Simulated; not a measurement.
# AlSi23HO48 defect cell: relaxing the atoms and phonons

Aim: for AlSi23HO48 defect cell, 2 runs in a chain (relaxing the atoms and phonons).

Computed with an electronic-structure code (DFT PBE, scalar-relativistic, plane waves, PAW, unless a step's input says otherwise).

## Step 1: The system as given

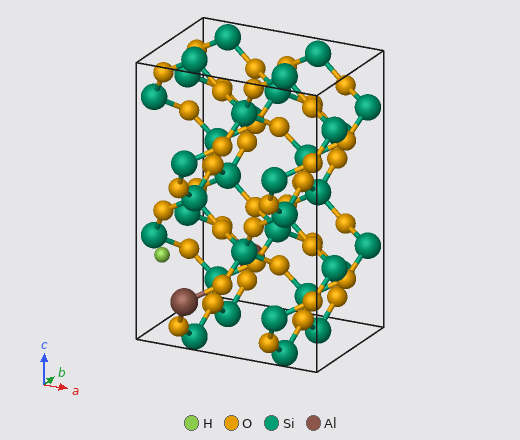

The starting structure, seen slightly off an axis (hydrogen green, oxygen amber, silicon teal, aluminium brown). Atoms on the faces are drawn again on the opposite ones.

Coordinates:

```cif
data_structure
_symmetry_space_group_name_H-M 'P 1'
_symmetry_Int_Tables_number 1
_cell_length_a 9.8316
_cell_length_b 9.8316
_cell_length_c 10.8182
_cell_angle_alpha 90.000
_cell_angle_beta 90.000
_cell_angle_gamma 120.000
_cell_volume 905.60
loop_
_atom_site_label
_atom_site_type_symbol
_atom_site_fract_x
_atom_site_fract_y
_atom_site_fract_z
_atom_site_occupancy
H1 H 0.13708 0.01309 0.31983 1
O1 O 0.13400 0.92690 0.27383 1
Si1 Si 0.00000 0.76515 0.33333 1
Al1 Al 0.26515 0.00000 0.16667 1
O2 O 0.86600 0.79290 0.39283 1
O3 O 0.07310 0.20710 0.44050 1
O4 O 0.36600 0.29290 0.39283 1
O5 O 0.20710 0.07310 0.55950 1
O6 O 0.42690 0.13400 0.22617 1
Si2 Si 0.23485 0.23485 0.50000 1
O7 O 0.20710 0.07310 0.05950 1
O8 O 0.92690 0.13400 0.22617 1
O9 O 0.07310 0.70710 0.44050 1
Si3 Si 0.50000 0.26515 0.33333 1
Si4 Si 0.00000 0.26515 0.33333 1
O10 O 0.92690 0.63400 0.22617 1
O11 O 0.29290 0.86600 0.10717 1
O12 O 0.79290 0.86600 0.10717 1
O13 O 0.29290 0.36600 0.10717 1
Si5 Si 0.23485 0.73485 0.50000 1
O14 O 0.36600 0.79290 0.39283 1
O15 O 0.57310 0.20710 0.44050 1
Si6 Si 0.23485 0.23485 0.00000 1
Si7 Si 0.76515 0.00000 0.16667 1
Si8 Si 0.26515 0.00000 0.66667 1
Si9 Si 0.73485 0.73485 0.50000 1
O16 O 0.29290 0.86600 0.60717 1
O17 O 0.13400 0.42690 0.27383 1
O18 O 0.79290 0.86600 0.60717 1
O19 O 0.29290 0.36600 0.60717 1
O20 O 0.63400 0.42690 0.27383 1
Si10 Si 0.26515 0.50000 0.16667 1
O21 O 0.63400 0.92690 0.27383 1
O22 O 0.07310 0.20710 0.94050 1
O23 O 0.86600 0.29290 0.39283 1
Si11 Si 0.23485 0.73485 0.00000 1
Si12 Si 0.76515 0.50000 0.16667 1
Si13 Si 0.73485 0.73485 0.00000 1
O24 O 0.07310 0.70710 0.94050 1
O25 O 0.13400 0.92690 0.77383 1
O26 O 0.57310 0.70710 0.44050 1
O27 O 0.70710 0.57310 0.55950 1
O28 O 0.42690 0.13400 0.72617 1
O29 O 0.70710 0.57310 0.05950 1
Si14 Si 0.76515 0.00000 0.66667 1
O30 O 0.86600 0.79290 0.89283 1
Si15 Si 0.50000 0.76515 0.33333 1
O31 O 0.70710 0.07310 0.55950 1
O32 O 0.92690 0.13400 0.72617 1
O33 O 0.36600 0.29290 0.89283 1
O34 O 0.70710 0.07310 0.05950 1
O35 O 0.20710 0.57310 0.55950 1
O36 O 0.42690 0.63400 0.22617 1
O37 O 0.92690 0.63400 0.72617 1
O38 O 0.20710 0.57310 0.05950 1
Si16 Si 0.73485 0.23485 0.50000 1
O39 O 0.57310 0.20710 0.94050 1
Si17 Si 0.00000 0.76515 0.83333 1
Si18 Si 0.26515 0.50000 0.66667 1
Si19 Si 0.76515 0.50000 0.66667 1
O40 O 0.79290 0.36600 0.10717 1
O41 O 0.36600 0.79290 0.89283 1
Si20 Si 0.50000 0.26515 0.83333 1
Si21 Si 0.73485 0.23485 0.00000 1
Si22 Si 0.00000 0.26515 0.83333 1
O42 O 0.57310 0.70710 0.94050 1
O43 O 0.79290 0.36600 0.60717 1
O44 O 0.13400 0.42690 0.77383 1
O45 O 0.86600 0.29290 0.89283 1
O46 O 0.63400 0.42690 0.77383 1
O47 O 0.63400 0.92690 0.77383 1
O48 O 0.42690 0.63400 0.72617 1
Si23 Si 0.50000 0.76515 0.83333 1
```

## Step 2: Relaxing the atoms: AlSi23HO48 defect cell, no spin

File input.yaml:

```yaml
crystal:
  lattice:
    - [9.8316, 0.0, 0.0]
    - [-4.9158, 8.51441536, 0.0]
    - [0.0, 0.0, 10.8182]
  atoms:
    - { symbol: H, position: [0.1370764, 0.01308766, 0.31982853] }
    - { symbol: O, position: [0.134, 0.9269, 0.27383333] }
    - { symbol: Si, position: [0.0, 0.76515, 0.33333333] }
    - { symbol: Al, position: [0.26515, 0.0, 0.16666667] }
    - { symbol: O, position: [0.866, 0.7929, 0.39283333] }
    - { symbol: O, position: [0.0731, 0.2071, 0.4405] }
    - { symbol: O, position: [0.366, 0.2929, 0.39283333] }
    - { symbol: O, position: [0.2071, 0.0731, 0.5595] }
    - { symbol: O, position: [0.4269, 0.134, 0.22616667] }
    - { symbol: Si, position: [0.23485, 0.23485, 0.5] }
    - { symbol: O, position: [0.2071, 0.0731, 0.0595] }
    - { symbol: O, position: [0.9269, 0.134, 0.22616667] }
    - { symbol: O, position: [0.0731, 0.7071, 0.4405] }
    - { symbol: Si, position: [0.5, 0.26515, 0.33333333] }
    - { symbol: Si, position: [0.0, 0.26515, 0.33333333] }
    - { symbol: O, position: [0.9269, 0.634, 0.22616667] }
    - { symbol: O, position: [0.2929, 0.866, 0.10716667] }
    - { symbol: O, position: [0.7929, 0.866, 0.10716667] }
    - { symbol: O, position: [0.2929, 0.366, 0.10716667] }
    - { symbol: Si, position: [0.23485, 0.73485, 0.5] }
    - { symbol: O, position: [0.366, 0.7929, 0.39283333] }
    - { symbol: O, position: [0.5731, 0.2071, 0.4405] }
    - { symbol: Si, position: [0.23485, 0.23485, 0.0] }
    - { symbol: Si, position: [0.76515, 0.0, 0.16666667] }
    - { symbol: Si, position: [0.26515, 0.0, 0.66666667] }
    - { symbol: Si, position: [0.73485, 0.73485, 0.5] }
    - { symbol: O, position: [0.2929, 0.866, 0.60716667] }
    - { symbol: O, position: [0.134, 0.4269, 0.27383333] }
    - { symbol: O, position: [0.7929, 0.866, 0.60716667] }
    - { symbol: O, position: [0.2929, 0.366, 0.60716667] }
    - { symbol: O, position: [0.634, 0.4269, 0.27383333] }
    - { symbol: Si, position: [0.26515, 0.5, 0.16666667] }
    - { symbol: O, position: [0.634, 0.9269, 0.27383333] }
    - { symbol: O, position: [0.0731, 0.2071, 0.9405] }
    - { symbol: O, position: [0.866, 0.2929, 0.39283333] }
    - { symbol: Si, position: [0.23485, 0.73485, 0.0] }
    - { symbol: Si, position: [0.76515, 0.5, 0.16666667] }
    - { symbol: Si, position: [0.73485, 0.73485, 0.0] }
    - { symbol: O, position: [0.0731, 0.7071, 0.9405] }
    - { symbol: O, position: [0.134, 0.9269, 0.77383333] }
    - { symbol: O, position: [0.5731, 0.7071, 0.4405] }
    - { symbol: O, position: [0.7071, 0.5731, 0.5595] }
    - { symbol: O, position: [0.4269, 0.134, 0.72616667] }
    - { symbol: O, position: [0.7071, 0.5731, 0.0595] }
    - { symbol: Si, position: [0.76515, 0.0, 0.66666667] }
    - { symbol: O, position: [0.866, 0.7929, 0.89283333] }
    - { symbol: Si, position: [0.5, 0.76515, 0.33333333] }
    - { symbol: O, position: [0.7071, 0.0731, 0.5595] }
    - { symbol: O, position: [0.9269, 0.134, 0.72616667] }
    - { symbol: O, position: [0.366, 0.2929, 0.89283333] }
    - { symbol: O, position: [0.7071, 0.0731, 0.0595] }
    - { symbol: O, position: [0.2071, 0.5731, 0.5595] }
    - { symbol: O, position: [0.4269, 0.634, 0.22616667] }
    - { symbol: O, position: [0.9269, 0.634, 0.72616667] }
    - { symbol: O, position: [0.2071, 0.5731, 0.0595] }
    - { symbol: Si, position: [0.73485, 0.23485, 0.5] }
    - { symbol: O, position: [0.5731, 0.2071, 0.9405] }
    - { symbol: Si, position: [0.0, 0.76515, 0.83333333] }
    - { symbol: Si, position: [0.26515, 0.5, 0.66666667] }
    - { symbol: Si, position: [0.76515, 0.5, 0.66666667] }
    - { symbol: O, position: [0.7929, 0.366, 0.10716667] }
    - { symbol: O, position: [0.366, 0.7929, 0.89283333] }
    - { symbol: Si, position: [0.5, 0.26515, 0.83333333] }
    - { symbol: Si, position: [0.73485, 0.23485, 0.0] }
    - { symbol: Si, position: [0.0, 0.26515, 0.83333333] }
    - { symbol: O, position: [0.5731, 0.7071, 0.9405] }
    - { symbol: O, position: [0.7929, 0.366, 0.60716667] }
    - { symbol: O, position: [0.134, 0.4269, 0.77383333] }
    - { symbol: O, position: [0.866, 0.2929, 0.89283333] }
    - { symbol: O, position: [0.634, 0.4269, 0.77383333] }
    - { symbol: O, position: [0.634, 0.9269, 0.77383333] }
    - { symbol: O, position: [0.4269, 0.634, 0.72616667] }
    - { symbol: Si, position: [0.5, 0.76515, 0.83333333] }
scf:
  occupations: { method: fixed }
output:
  forces: true
  stress: false
  eigenvalues: true
kpoints:
  mp_grid: { grid: [1, 1, 1] }
hamiltonian:
  xc: pbe
relax:
  f_tol: 0.01
  max_steps: 100
```

On the command line:

```bash
$ dft run input.yaml --threads 8 --pin off --max-ram 18432MiB --backend cpu --events-out ev --progress --plain --runs-dir out
```

Standard output:

```text
Warning: RAYON_NUM_THREADS=8 ignored (pool sized by the plan → 8); use --threads N
Engine: dft, aarch64-unknown-linux-gnu
Pseudopotentials: kind: paw
Pseudopotential: H, paw, valence charge 1, recommended cutoff 420 eV (normal), H.paw
Pseudopotential: O, paw, valence charge 6, recommended cutoff 420 eV (normal), O.paw
Pseudopotential: Si, paw, valence charge 4, recommended cutoff 420 eV (normal), Si.paw
Pseudopotential: Al, paw, valence charge 3, recommended cutoff 420 eV (normal), Al.paw
Functional definition: PBE
  parameter kappa = 0.804
  parameter beta = 0.06672455060314922
  exchange = pbe_x(kappa = kappa, mu = beta*pi^2/3)
  correlation = pbe_c(beta = beta)
Crystal: 73 atoms, lattice volume = 905.595 Å³
Basis set: ecut = 420 eV, 17821 PW (Γ), exchange–correlation on 144×144×150 points (8 copies of the dense FFT grid, shifted against one another)
Bands: 265, of which v1, the nominal top of the filled ones, is band 192 counted from 1 (191 counted from 0)
Symmetry: 1 space group operations
Space group: P1 (ITA 1), of the structure as read, at distance tolerance 9.7e-5 Å
k-points: 1
Non-local potential: H, projectors of the file, l = 0: 2, l = 1: 1
Non-local potential: O, projectors of the file, l = 0: 2, l = 1: 2, l = 2: 1
Non-local potential: Si, projectors of the file, l = 0: 2, l = 1: 2, l = 2: 2
Non-local potential: Al, projectors of the file, l = 0: 2, l = 1: 2, l = 2: 1
PAW form: soft (Blöchl's): semilocal exchange-correlation on the pseudo side does not see the compensation charge
PAW one-centre angular grid: H, 110 points (default); XC on 64 Gauss nodes
PAW one-centre angular grid: O, 110 points (default); XC on 64 Gauss nodes
PAW one-centre angular grid: Si, 110 points (default); XC on 64 Gauss nodes
PAW one-centre angular grid: Al, 110 points (default); XC on 64 Gauss nodes
Initial density: superposition of atomic densities (neutral atoms: chi_scale 0, normalization atom), corrected by the library's trained network
Initial wavefunctions: pseudopotential atomic-orbital guess
Functional: x = pbe(κ = 0.804, μ = 0.2195149727645171), c = pbe(β = 0.06672455060314922)
SCF iter   1: F=—  HF=-42492.384460 eV  |F-HF|=—  |Δ(HF+E_count)|=         —  Δρ=1.58e-3  dr2=2.96e-2  ethr=1.77e-3  ⟨swp⟩=5.0  Hψ=1050  notcnv=0  defer=71
preconditioner: auto → Resta (q_TF=auto, 2.365 Å⁻¹)  ε∞=3.0  [insulator: Δε(μ)=5.017 eV  Ē_g=17.028 eV  n_scr=212 (ndim 8)  ℏωp=24.2 eV  f_vac=0.111  ε∞_Penn≈3.0]
SCF iter   2: F=—  HF=-42492.390705 eV  |F-HF|=—  |Δ(HF+E_count)|=   6.24e-3  Δρ=7.87e-4  dr2=7.96e-3  ethr=7.70e-6  ⟨swp⟩=3.0  Hψ=500  notcnv=0  defer=71
SCF iter   3: F=—  HF=-42492.392599 eV  |F-HF|=—  |Δ(HF+E_count)|=   1.89e-3  Δρ=3.36e-4  dr2=1.40e-3  ethr=2.07e-6  ⟨swp⟩=3.0  Hψ=394  notcnv=0  defer=71
SCF iter   4: F=—  HF=-42492.391687 eV  |F-HF|=—  |Δ(HF+E_count)|=   9.11e-4  Δρ=1.22e-4  dr2=1.19e-4  ethr=3.64e-7  ⟨swp⟩=2.0  Hψ=459  notcnv=0  defer=71
SCF iter   5: F=—  HF=-42492.391712 eV  |F-HF|=—  |Δ(HF+E_count)|=   2.46e-5  Δρ=5.62e-5  dr2=2.23e-5  ethr=3.09e-8  ⟨swp⟩=2.0  Hψ=391  notcnv=0  defer=71
SCF iter   6: F=-42492.391714 eV  HF=-42492.391714 eV  |F-HF|=9.62e-8  |Δ(HF+E_count)|=   1.69e-6  Δρ=1.70e-5  dr2=1.80e-6  ethr=6.51e-10  ⟨swp⟩=17.0  Hψ=1890  notcnv=0
SCF 1 converged in 6 iterations: F = -42492.391714 eV  dr2 = 1.80e-6
relax step   1: F+E_penalty+E_count = -42492.39171351 eV  Δ(F+E_penalty+E_count) = +0.000e0 eV  max|allowed force component| = 3.960e0 eV/Å  Δτ_max = 0.0000 Å  (6 SCF iters, dr2 threshold 2.50e-6 eV, accepted)
[... 10 lines left out ...]
relax step   2: F+E_penalty+E_count = -42493.49288577 eV  Δ(F+E_penalty+E_count) = -1.101e0 eV  max|allowed force component| = 2.585e0 eV/Å  Δτ_max = 0.0592 Å  (5 SCF iters, dr2 threshold 1.00e-4 eV, accepted)
[... 26 lines left out ...]
relax step   5: F+E_penalty+E_count = -42494.73289020 eV  Δ(F+E_penalty+E_count) = -3.244e-2 eV  max|allowed force component| = 2.893e-1 eV/Å  Δτ_max = 0.1343 Å  (6 SCF iters, dr2 threshold 2.21e-5 eV, accepted)
[... 38 lines left out ...]
[... 126 lines left out ...]
    - { symbol: O, position: [0.3665979078746761, 0.80077165421971, 0.3887472263868785] }
    - { symbol: O, position: [0.5715323702878141, 0.21537930475385267, 0.45251232553854126] }
    - { symbol: Si, position: [0.2367255229644586, 0.23293184495264188, -0.004731271113101143] }
    - { symbol: Si, position: [0.7691093441548279, -0.005322136161406515, 0.16820923030164986] }
    - { symbol: Si, position: [0.27237807722781077, 0.003988912055394952, 0.6699863381476471] }
    - { symbol: Si, position: [0.72313461408907, 0.7277357633009297, 0.5050700703208791] }
    - { symbol: O, position: [0.30002491307347645, 0.8678369541283891, 0.610722350026616] }
    - { symbol: O, position: [0.1302681026546726, 0.4238446816651642, 0.2717252950825672] }
    - { symbol: O, position: [0.787787881405461, 0.8609112587380963, 0.6124759380650396] }
    - { symbol: O, position: [0.29884319220531436, 0.37052611251784245, 0.6119550808854409] }
    - { symbol: O, position: [0.6434669937797726, 0.4392978757744784, 0.28227086943142893] }
    - { symbol: Si, position: [0.26418793502530824, 0.4916118923227612, 0.16347386246876106] }
    - { symbol: O, position: [0.63787432566095, 0.9247984641200646, 0.2764962487003606] }
    - { symbol: O, position: [0.07436743808580668, 0.2148671481309312, 0.9404381083232048] }
    - { symbol: O, position: [0.8582311966663856, 0.2839078185539243, 0.3864005583178946] }
    - { symbol: Si, position: [0.2295184697324162, 0.7226191498257515, 0.003789688958116881] }
    - { symbol: Si, position: [0.7670040655366093, 0.5002185588117894, 0.16812028861981365] }
    - { symbol: Si, position: [0.7337668328167555, 0.7294843493409644, -0.0022569582215674934] }
    - { symbol: O, position: [0.06712018106297563, 0.697485885876749, 0.9417903252123502] }
    - { symbol: O, position: [0.14111369277461783, 0.9332933424573806, 0.7786973339872231] }
    - { symbol: O, position: [0.5593963040351769, 0.6981986973456553, 0.4454266445091925] }
    - { symbol: O, position: [0.7012496280117486, 0.5653889150488913, 0.5613907825638345] }
    - { symbol: O, position: [0.4376108953769374, 0.13843832419312635, 0.727511403260904] }
    - { symbol: O, position: [0.7040262448867425, 0.564836848075615, 0.056341935270063224] }
    - { symbol: Si, position: [0.765007434925222, 0.0009580027580160705, 0.670032396800267] }
    - { symbol: O, position: [0.8646769012612412, 0.7917133095550289, 0.8887869739106751] }
    - { symbol: Si, position: [0.496345267233331, 0.7622194280188119, 0.3322538547258078] }
    - { symbol: O, position: [0.7024994218633489, 0.06904200061717121, 0.560364908465205] }
    - { symbol: O, position: [0.9317099574998691, 0.13777316524791536, 0.7237825721857712] }
    - { symbol: O, position: [0.37209380664887964, 0.30599248352474195, 0.8877579561854717] }
    - { symbol: O, position: [0.7156835706315058, 0.07368806462136841, 0.06160548194355507] }
    - { symbol: O, position: [0.2054334853749907, 0.5726961670392027, 0.5529153959583196] }
    - { symbol: O, position: [0.42563088010624295, 0.6308135331978866, 0.22370775157190517] }
    - { symbol: O, position: [0.9387282678631756, 0.6430523123054283, 0.7187883993808513] }
    - { symbol: O, position: [0.20250031010578945, 0.5519796961135881, 0.04786059973172826] }
    - { symbol: Si, position: [0.735086073210973, 0.23444676921284296, 0.501711447852309] }
    - { symbol: O, position: [0.5687879072833343, 0.20457314010136923, 0.9498516834870618] }
    - { symbol: Si, position: [0.00462634514294008, 0.7669758095529011, 0.8336763723997656] }
    - { symbol: Si, position: [0.2663207028005397, 0.5058076082798444, 0.6654619888604111] }
    - { symbol: Si, position: [0.77353299587323, 0.5014016528491714, 0.667497710331049] }
    - { symbol: O, position: [0.7996046173836722, 0.36571351027965804, 0.11331592914179328] }
    - { symbol: O, position: [0.3638486873232539, 0.7957641794481574, 0.8954884074223879] }
    - { symbol: Si, position: [0.5057181529124558, 0.2693369461317155, 0.8371611924182892] }
    - { symbol: Si, position: [0.7363407576923777, 0.23526388481358296, 0.003300362609040866] }
    - { symbol: Si, position: [0.0006117426184504837, 0.27128196028806123, 0.8319657849749192] }
    - { symbol: O, position: [0.5693494911460782, 0.7032082655207667, 0.9421620368873065] }
    - { symbol: O, position: [0.809017515344797, 0.3709772298315981, 0.6070460293859966] }
    - { symbol: O, position: [0.13198685303648322, 0.43653300369474896, 0.7717916505816943] }
    - { symbol: O, position: [0.86194536744786, 0.2957324913022796, 0.8901634430303994] }
    - { symbol: O, position: [0.6490223904923726, 0.43058460948411137, 0.7808595876514771] }
    - { symbol: O, position: [0.637414895839788, 0.9351904913721328, 0.7818380684458771] }
    - { symbol: O, position: [0.43025500598485683, 0.6430916460334275, 0.7228008226049559] }
    - { symbol: Si, position: [0.4993448144646833, 0.7688800227965237, 0.8360091512340296] }
```

It took 1.9 min on 8 threads of Arm Neoverse N1, shared host; peak memory 1.1 GiB.

The steps of the relaxation:

| step | energy from step 1 (eV/cell) | largest force component (eV/Å) |
| --- | --- | --- |
| 1 | 0.0000 | 3.9601 |
| 2 | -1.1012 | 2.5846 |
| 3 | -2.1634 | 0.7338 |
| 4 | -2.3087 | 0.5240 |
| 5 | -2.3412 | 0.2893 |
| 6 | -2.3810 | 0.2458 |
| 7 | -2.3898 | 0.2312 |
| 8 | -2.4099 | 0.2545 |
| 9 | -2.4184 | 0.2814 |
| 10 | -2.4230 | 0.1879 |
| 11 | -2.4273 | 0.2636 |
| 12 | -2.4308 | 0.0497 |
| 13 | -2.4310 | 0.0236 |
| 14 | -2.4311 | 0.0133 |
| 15 | -2.4311 | 0.0115 |
| 16 | -2.4312 | 0.0022 |

Step 1 is the start. Step 15 was tried and not accepted.

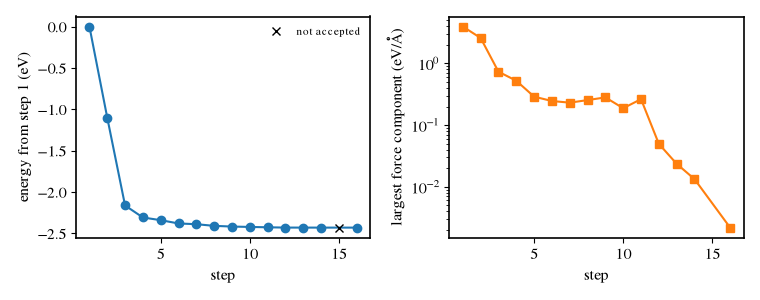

Energy and largest force along the relaxation.

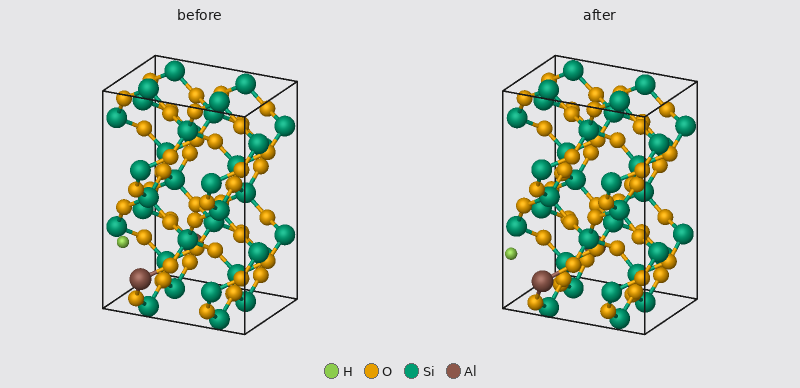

Before and after, at one scale.

[end of part 1 of 2]
